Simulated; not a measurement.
# HfN/SiC/HfN: the effect of an inserted layer, part 6 of 7

What does a monolayer at the interface do to tunnelling in HfN/SiC/HfN? Both electrodes are HfN rock salt(111); the barrier is SiC zinc blende(111) (whole bilayers). In the first transport cell, after relaxation, the nearest pair of electrode and barrier is N–C at 3.29 Å, at a slant, too long for a bond, at the lower face and N–Si at 1.76 Å, along the normal, at the upper one. A gap without bonds adds to the barrier. Added layers are forced onto the same net, whatever their own spacing. All share a net of side 3.15 Å, which strains the lower electrode by -1.7 % and the barrier by +1.7 %, against typed lattice constants near PBE's. The first steps treat the bulk electrodes alone.

PBE DFT, plane waves, PAW files (the session's first sound run).

So far, transmission at the Fermi level (a spin, zone mean): step 4 (T(E) of the junction, inserted clean, atomic planes in the barrier 6) 0.0991; step 5 (conductance, inserted clean, atomic planes in the barrier 6) 0.0810; step 7 (transmission over a wide range of energy, inserted 2 monolayer of Cu at the …) 0.0235; step 8 (conductance, inserted 2 monolayer of Cu at the left face, gap between the …) 0.0206.

**9. Relaxation, 15 atoms, inserted 1 monolayer of Hf at the left face**

This step: PBE DFT, plane waves, PAW files.

System of this step: HfN/1 monolayer of Hf/SiC/HfN. The cell holds 15 atoms: 5 Hf, 4 N, 3 C and 3 Si. Its edges and angles: a = 3.150 Å, b = 3.150 Å, c = 35.719 Å, α = 90.0°, β = 90.0°, γ = 120.0°. Vacuum lies along c.

The new interface needs a relaxation of its own, since bond lengths at the faces set the dipole and the overlap. A short slab in vacuum serves: only the barrier and the layers next to it are taken over, and later cells can add or drop layers in the barrier's middle. The dipole correction removes the field that unlike faces would set up across the vacuum.

The input, input.yaml:

```yaml
crystal:
  lattice:
    - [3.15, 0.0, 0.0]
    - [-1.575, 2.7279800219, 0.0]
    - [0.0, 0.0, 35.7191057516]
  atoms:
    - { symbol: Hf, position: [0.33333333, 0.66666667, 0.2239697728] }
    - { symbol: "N", position: [0.66666667, 0.33333333, 0.2610059668] }
    - { symbol: Hf, position: [0.0, 0.0, 0.2980421609] }
    - { symbol: "N", position: [0.33333333, 0.66666667, 0.3350783549] }
    - { symbol: Hf, position: [0.66666667, 0.33333333, 0.3835093908] }
    - { symbol: C, position: [0.66666667, 0.33333333, 0.4551797181] }
    - { symbol: Si, position: [0.0, 0.0, 0.4726673839] }
    - { symbol: C, position: [0.0, 0.0, 0.5251303815] }
    - { symbol: Si, position: [0.33333333, 0.66666667, 0.5426180473] }
    - { symbol: C, position: [0.33333333, 0.66666667, 0.5950810449] }
    - { symbol: Si, position: [0.66666667, 0.33333333, 0.6125687107] }
    - { symbol: "N", position: [0.66666667, 0.33333333, 0.6649216451] }
    - { symbol: Hf, position: [0.0, 0.0, 0.7019578391] }
    - { symbol: "N", position: [0.33333333, 0.66666667, 0.7389940332] }
    - { symbol: Hf, position: [0.66666667, 0.33333333, 0.7760302272] }
kpoints:
  mp_grid: { grid: [8, 8, 1] }
scf:
  occupations: { method: fermi_dirac, width: 0.1 }
  max_iter: 150
hamiltonian:
  xc: pbe
efield:
  axis: 3
  dipole_correction: true
relax:
  f_tol: 0.04
  max_steps: 60
output:
  forces: true
```

The run is started by

```sh
> dft run input.yaml --threads 4 --pin off --max-ram 10240MiB --backend cpu --events-out ev --progress --plain --runs-dir out
```

Numbers of over 12 decimals in the logs are rounded to 6 here.

The program printed:

```text
[...]
Crystal: 15 atoms, lattice volume = 306.939 Å³
Basis set: ecut = 420 eV, 5927 PW (Γ), exchange–correlation on 48×48×480 points (8 copies of the dense FFT grid, shifted against one another)
Bands: 105, of which v1, the nominal top of the filled ones, is band 87 counted from 1 (86 counted from 0)
Symmetry: 6 space group operations
[...]
- { symbol: Si, position: [0.333333, 0.666667, 0.537777] }
    - { symbol: C, position: [0.333333, 0.666667, 0.591398] }
    - { symbol: Si, position: [0.666667, 0.333333, 0.608182] }
    - { symbol: N, position: [0.666667, 0.333333, 0.657690] }
    - { symbol: Hf, position: [-2.376699688377852e-17, 1.7270135943208547e-17, 0.690459] }
    - { symbol: N, position: [0.333333, 0.666667, 0.727257] }
    - { symbol: Hf, position: [0.666667, 0.333333, 0.764783] }
[key lines of the parts left out:]
SCF converged after 7 iterations
Free energy (F): -82813.898122 eV
Fermi energy:    8.640933 eV
Dipole field:    D = -0.000360 V/Å  (p = -0.000611 e·Å, saw-weighted, corrected)
Work function:   Φ+ = 4.4912 eV   Φ− = 4.4784 eV
```

Run time: 49 s. Hardware: 4 threads of Arm Neoverse V1, shared host; peak memory 1 GiB.

Relaxation path:

```tsv
step	energy less that of the first step (eV)	largest force component (eV/Å)
1	0.0000	2.4296
2	-0.7709	1.4446
3	-1.1395	0.7832
4	-1.2841	0.2402
5	-1.2994	0.0880
6	-1.2999	0.0394
```

Forces are held to the 6 operations that the run works with; a distortion that breaks them can't arise in this run.

The atoms that moved most (Å):

```tsv
atom	dx	dy	dz	length
N2	0.000	0.000	0.587	0.587
Hf3	0.000	0.000	0.557	0.557
Hf1	0.000	0.000	0.547	0.547
N4	0.000	0.000	0.529	0.529
N14	0.000	0.000	-0.419	0.419
Hf13	0.000	0.000	-0.411	0.411
Hf15	0.000	0.000	-0.402	0.402
N12	0.000	0.000	-0.258	0.258
```

The largest force component on a free atom ends at 0.039 eV/Å. The work functions of the outer faces are 4.48 and 4.49 eV.

**10. Transmission over a wide range of energy, inserted 1 monolayer of Hf at the left face, gap between the electrodes 10.99 Å**

This step: PBE DFT, plane waves, PAW files; ballistic transmission by layer matching between semi-infinite leads.

System of this step: HfN/1 monolayer of Hf/SiC/HfN. The cell holds 37 atoms: 16 N, 15 Hf, 3 C and 3 Si. Cell: a = 3.150 Å, b = 3.150 Å, c = 62.236 Å, α = 90.0°, β = 90.0°, γ = 120.0°. Regions: left electrode, 15 atoms (8 N and 7 Hf); barrier, 7 atoms (1 Hf, 3 C and 3 Si); right electrode, 15 atoms (8 N and 7 Hf). Vacuum lies along c.

A wide window again for the changed junction, to set beside the clean one.

The input, input.yaml:

```yaml
crystal:
  lattice:
    - [3.15, 0.0, 0.0]
    - [-1.575, 2.7279800219, 0.0]
    - [0.0, 0.0, 62.236114212]
  atoms:
    - { symbol: "N", position: [0.66666667, 0.33333333, 0.1124748884] }
    - { symbol: Hf, position: [0.0, 0.0, 0.1339666652] }
    - { symbol: "N", position: [0.33333333, 0.66666667, 0.155458442] }
    - { symbol: Hf, position: [0.66666667, 0.33333333, 0.1769502188] }
    - { symbol: "N", position: [0.0, 0.0, 0.1984419956] }
    - { symbol: Hf, position: [0.33333333, 0.66666667, 0.2199337724] }
    - { symbol: "N", position: [0.66666667, 0.33333333, 0.2414255493] }
    - { symbol: Hf, position: [0.0, 0.0, 0.2629173261] }
    - { symbol: "N", position: [0.33333333, 0.66666667, 0.2844091029] }
    - { symbol: Hf, position: [0.66666667, 0.33333333, 0.3059008797] }
    - { symbol: "N", position: [0.0, 0.0, 0.3273926565] }
    - { symbol: Hf, position: [0.33333333, 0.66666667, 0.3488844333] }
    - { symbol: "N", position: [0.66666667, 0.33333333, 0.3703762101] }
    - { symbol: Hf, position: [0.0, 0.0, 0.3918679869] }
    - { symbol: "N", position: [0.33333333, 0.66666667, 0.4126738133] }
    - { symbol: Hf, position: [0.66666667, 0.33333333, 0.4357451329] }
    - { symbol: C, position: [0.66666667, 0.33333333, 0.4707336014] }
    - { symbol: Si, position: [0.0, 0.0, 0.479877036] }
    - { symbol: C, position: [0.0, 0.0, 0.5107664519] }
    - { symbol: Si, position: [0.33333333, 0.66666667, 0.5205038247] }
    - { symbol: C, position: [0.33333333, 0.66666667, 0.5512781842] }
    - { symbol: Si, position: [0.66666667, 0.33333333, 0.5609109003] }
    - { symbol: "N", position: [0.66666667, 0.33333333, 0.589325439] }
    - { symbol: Hf, position: [0.0, 0.0, 0.6081320131] }
    - { symbol: "N", position: [0.33333333, 0.66666667, 0.6296237899] }
    - { symbol: Hf, position: [0.66666667, 0.33333333, 0.6511155667] }
    - { symbol: "N", position: [0.0, 0.0, 0.6726073435] }
    - { symbol: Hf, position: [0.33333333, 0.66666667, 0.6940991203] }
    - { symbol: "N", position: [0.66666667, 0.33333333, 0.7155908971] }
    - { symbol: Hf, position: [0.0, 0.0, 0.7370826739] }
    - { symbol: "N", position: [0.33333333, 0.66666667, 0.7585744507] }
    - { symbol: Hf, position: [0.66666667, 0.33333333, 0.7800662276] }
    - { symbol: "N", position: [0.0, 0.0, 0.8015580044] }
    - { symbol: Hf, position: [0.33333333, 0.66666667, 0.8230497812] }
    - { symbol: "N", position: [0.66666667, 0.33333333, 0.844541558] }
    - { symbol: Hf, position: [0.0, 0.0, 0.8660333348] }
    - { symbol: "N", position: [0.33333333, 0.66666667, 0.8875251116] }
kpoints:
  mp_grid: { grid: [12, 12, 1] }
scf:
  occupations: { method: fermi_dirac, width: 0.1 }
  max_iter: 150
hamiltonian:
  xc: pbe
output:
  transmission:
    kmesh: [12, 12]
    e_range: [-2, 3]
    de: 0.1
    leads: [[6, 8], [29, 31]]
  dos: { projected: true, e_range: [-6, 5], de: 0.05 }
  write_potential: true
  write_density: true
  volumetric_format: npy
```

The program printed:

```text
[...]
Crystal: 37 atoms, lattice volume = 534.803 Å³
Basis set: ecut = 420 eV, 10335 PW (Γ)
Bands: 297, of which v1, the nominal top of the filled ones, is band 247 counted from 1 (246 counted from 0)
Symmetry: 6 space group operations
[...]
k-points: 19 of 144 (time reversal used)
[...]
--- Transmission ---
  basis      : 73 plane waves across, 59 finite elements along
  points     : 19, standing for a mesh of 12 x 12
[...]
channels       : 1.333333e0 a spin
[...]
slowest decay  : 0.3535 /Å at (0.3333, 0.3333)
[...]
channels       : 1.375000e0 a spin
[...]
slowest decay  : 0.3526 /Å at (0.3333, 0.3333)
  junction   : crystal 0 to crystal 1, 16.21 to 45.72 Å
    transmission   : 3.231588e-3 a spin
[...]
[key lines of the parts left out:]
SCF converged after 12 iterations
Free energy (F): -244669.906221 eV
Fermi energy:    14.754715 eV
```

The job ended after 5.8 min (4 threads; peak memory 5.2 GiB).

One spin. Transmission, zone mean against energy, zero at the Fermi level:

```tsv
energy (eV)	transmission, zone mean
-2.000	0.0172
-1.600	0.0990
-1.500	0.0916
-1.300	0.0677
-1.000	0.00646
-0.500	0.00296
0.000	0.00323
0.500	0.0145
0.700	0.0401
1.000	0.00388
1.500	0.00323
2.000	0.00392
2.500	0.0723
3.000	0.122
```

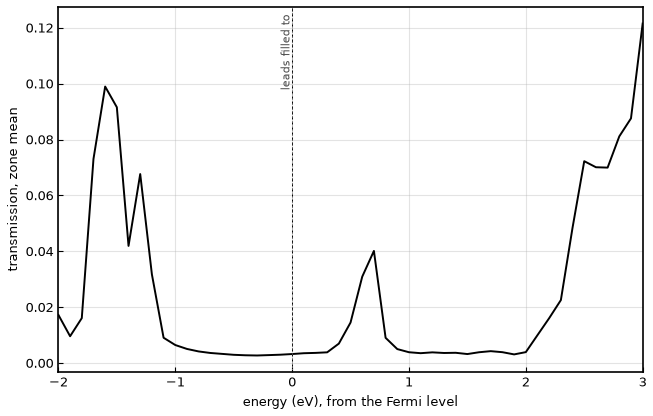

Transmission, zone mean against energy.

At the Fermi level the transmission is 0.0032, as a zone mean for one spin on this coarse mesh. In the worse lead the potential repeats within 84 meV, which the program flags as too much for a lead, so G carries that doubt.

**11. Conductance, inserted 1 monolayer of Hf at the left face, gap between the electrodes 10.99 Å**

The conductance of the changed junction, on the mesh and energies of the first conductance run.

input.yaml: that of step 10 with these lines changed.

```diff
@@ -52,9 +52,5 @@
   transmission:
-    kmesh: [12, 12]
-    e_range: [-2, 3]
-    de: 0.1
+    kmesh: [30, 30]
+    e_range: [-0.26, 0.27]
+    de: 0.0375
     leads: [[6, 8], [29, 31]]
-  dos: { projected: true, e_range: [-6, 5], de: 0.05 }
-  write_potential: true
-  write_density: true
-  volumetric_format: npy
```

The program printed:

```text
[...]
Crystal: 37 atoms, lattice volume = 534.803 Å³
Basis set: ecut = 420 eV, 10335 PW (Γ)
Bands: 297, of which v1, the nominal top of the filled ones, is band 247 counted from 1 (246 counted from 0)
Symmetry: 6 space group operations
[...]
k-points: 19 of 144 (time reversal used)
[...]
channels       : 1.286667e0 a spin
[...]
slowest decay  : 0.1352 /Å at (0.3333, 0.3000)
[...]
filled         : 7.3 meV under the level at which it is neutral
    channels       : 1.293333e0 a spin
[...]
slowest decay  : 0.1327 /Å at (0.3333, 0.3000)
  junction   : crystal 0 to crystal 1, 16.21 to 45.72 Å
    transmission   : 3.024523e-3 a spin
[...]
resistance     : 3.6570e-1 Ω µm² beyond half of each lead's own
[key lines of the parts left out:]
SCF converged after 12 iterations
Free energy (F): -244669.906221 eV
Fermi energy:    14.754715 eV
```

Elapsed: 5.8 min, on 4 threads; peak memory 4.3 GiB.

G = 2.7e12 S/m² (1/G = 0.367 Ω µm²), 0.034 times the clean junction. The largest error estimate is 21 %, from the leads' potential steps. In the worse lead the potential repeats within 84 meV, which the program flags as too much for a lead, so G carries that doubt.

**12. The runs side by side**

This step: Conductance with and without an inserted layer.

No new run: the results side by side.

Ladder, by row:

```tsv
level	run	G (S/m²)	resistance beyond half of each lead's own (Ω µm²)	core seconds
clean	converged	8.04e13	0.01158	1374
2 monolayer of Cu at the left face	converged	1.90e13	0.05169	1486
1 monolayer of Hf at the left face	converged	2.73e12	0.3657	1335
```

(Part 6 of 7 ends here.)

[Logs are printed without paths, hosts, clocks, repeated set-up lines and the standing remarks that a program may print on its own settings, such as how far it seeks lower states.]

[Hosts, paths, dates, database ids (printed as entryN), source tags and the programs' standing remarks are cut or masked in the printed files.]
